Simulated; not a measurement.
BCl2F···AlH3O

Input file:

```
crystal:
  periodic: [false, false, false]
  atoms:
    - { symbol: B, position_ang: [0.0, 0.0, 0.0] }
    - { symbol: Cl, position_ang: [0.0, 0.0, 2.21] }
    - { symbol: F, position_ang: [1.1431, 0.0, -0.66] }
    - { symbol: Cl, position_ang: [-1.6108, 0.0, -0.93] }
    - { symbol: O, position_ang: [-0.219, -1.6079, 0.5392] }
    - { symbol: Al, position_ang: [-0.9015, -2.9289, -0.4394] }
    - { symbol: H, position_ang: [-0.2335, -4.3385, -0.4212] }
    - { symbol: H, position_ang: [-2.1676, -2.677, -1.3152] }
    - { symbol: H, position_ang: [-0.1624, -1.1927, 1.6085] }
basis:
  gaussian: { orbitals: def2-SVP }
hamiltonian:
  xc: b3lyp
  dispersion: d4
relax:
  f_tol: 0.15
  max_steps: 25
  restrain:
    - { distance: [0, 4], at: 2.61, k: 30.0 }
    - { distance: [8, 1], at: 2.57, k: 30.0 }
    - { distance: [0, 1], at: 1.86, k: 30.0 }
    - { distance: [8, 4], at: 1.01, k: 30.0 }
output:
  orbitals: {}
```

Launched as:

```sh
dft run input.yaml --threads 4 --pin off --max-ram 5120MiB --backend cpu --events-out ev --progress --plain --runs-dir out
```

The fields are those of the run's last geometry, not of the input's.

Not at a stationary point (largest force 1.1 eV/Å).

Computed with RKS B3LYP-D4/def2-SVP.

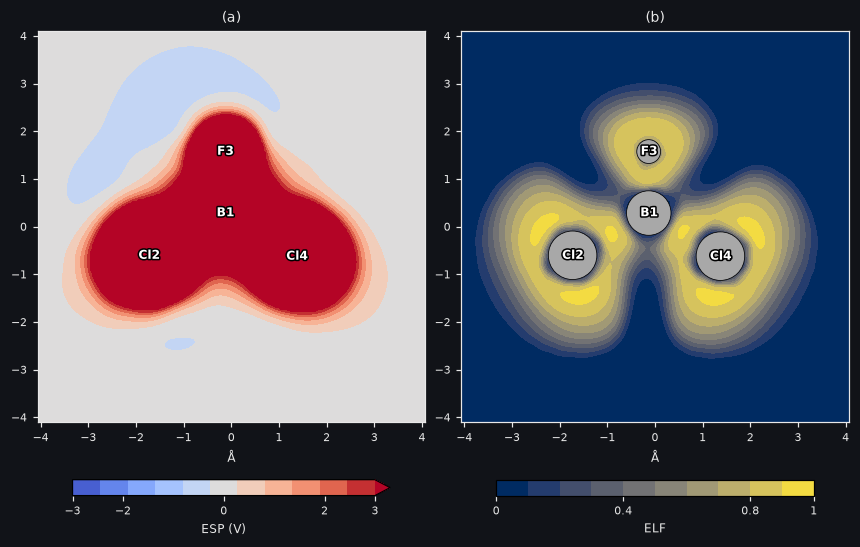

Figure 1. (a) electrostatic potential; (b) electron localisation function on the plane of atoms Cl2, B1 and Cl4. Grey discs cover the atomic cores in the ELF map.

> What do the fields say about this system?

- The plane passes through B, Cl and F nuclei.
- B–F (1.31 Å): the ELF peaks at about 0.85 between the atoms: a polar covalent bond.
- B–Cl (1.75 Å): the ELF peaks at about 0.90 between the atoms; a polar covalent bond.
- B–Cl (1.83 Å): the ELF peaks at about 0.90 between the atoms (a shared but strongly polarised pair).
- The ELF also peaks beside Cl4, Cl2 and F3, away from the bonds: lone-pair regions.
- Outside the dense part of the complex the potential is most negative (−0.5 V) near F3.

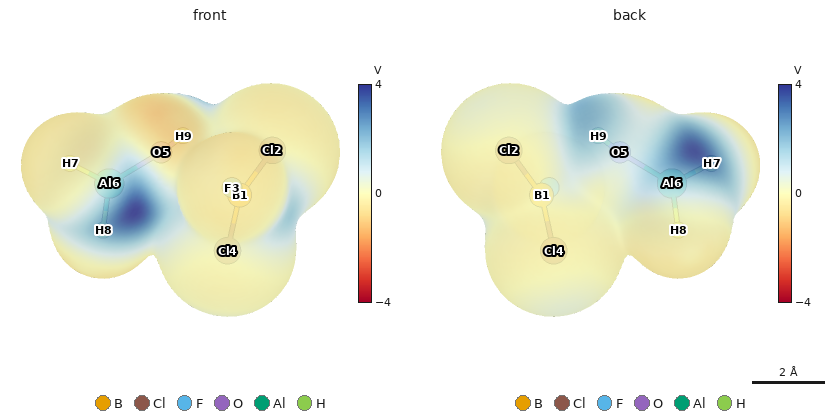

Figure 2. The electrostatic potential painted on the density surface at 0.002 e/bohr³, seen from the front and from behind; red is negative and blue positive.

> Where is the surface potential most negative and most positive?

The most negative region (about −1.0 V, or −23 kcal/mol for a unit charge) lies over O5, the most positive (about +3.7 V, or +85 kcal/mol for a unit charge) over Al6. Cl4 shows a σ-hole: about +0.4 V, or +9 kcal/mol for a unit charge at the tip opposite its bond, against about 0.0 V on its flanks. O5 is a likely acceptor of a hydrogen bond.

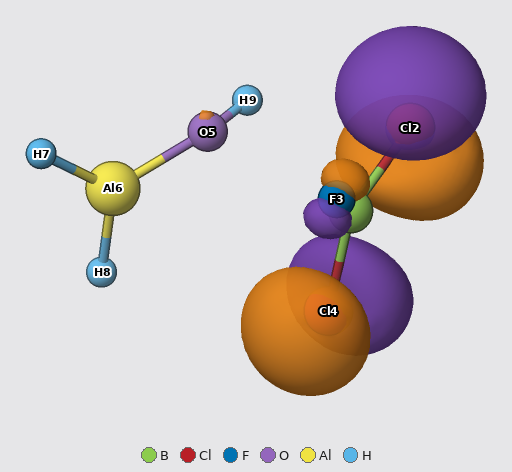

Figure 3. The HOMO−1 at ±0.1 Å⁻³ᐟ² (orange and purple are the two phases), seen across its widest extent.

> Where does this orbital lie, and at what energy?

Its weight (Hirshfeld) is mainly on Cl2 (about 60 %) and Cl4 (about 35 %). Its energy is −8.75 eV.

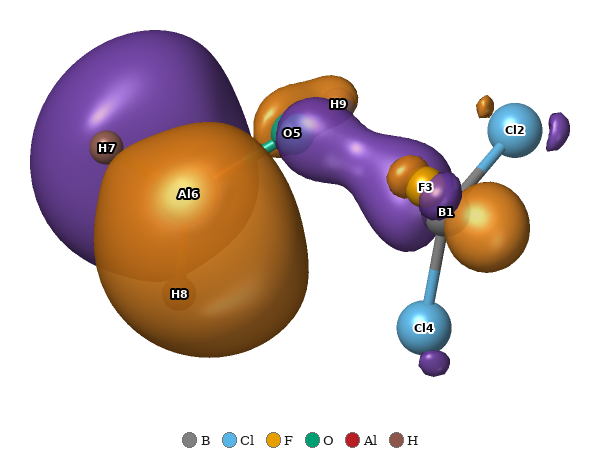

Figure 4. The LUMO at ±0.08 Å⁻³ᐟ² (orange and purple are the two phases), seen across its widest extent.

> Describe this orbital and give its energy.

By Hirshfeld shares it lies mainly on Al6 (about 75 %). Its energy is −1.42 eV.

Timing: the B3LYP-D4/def2-SVP relaxation behind this (9 atoms in its input) took 23 s of wall time on 4 threads of Arm Neoverse V1, with a peak memory of 0.27 GiB. The host was shared, so the time is rough. The program was a development build.
